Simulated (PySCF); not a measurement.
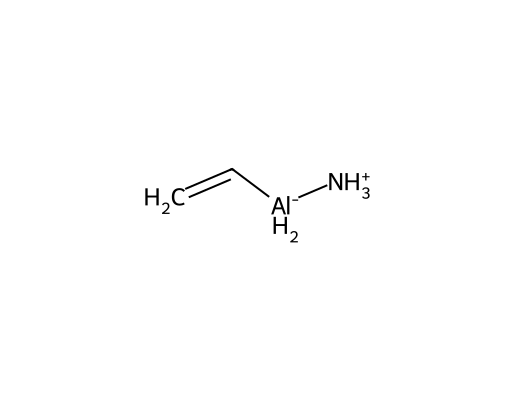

Simulated data, not a measurement (program: PySCF).

Write the SMILES.

C=[CH][AlH2-][NH3+]

What is the molecular formula?

C2H8AlN.

An optimisation with PBE0-D3(BJ)/def2-SVP gave a structure of which point group?

C1. Other conformers may differ.

The PBE0-D3(BJ)/def2-SVP geometry optimisation behind this (12 atoms in its input) took 32 s of wall time on one thread (processor not recorded).
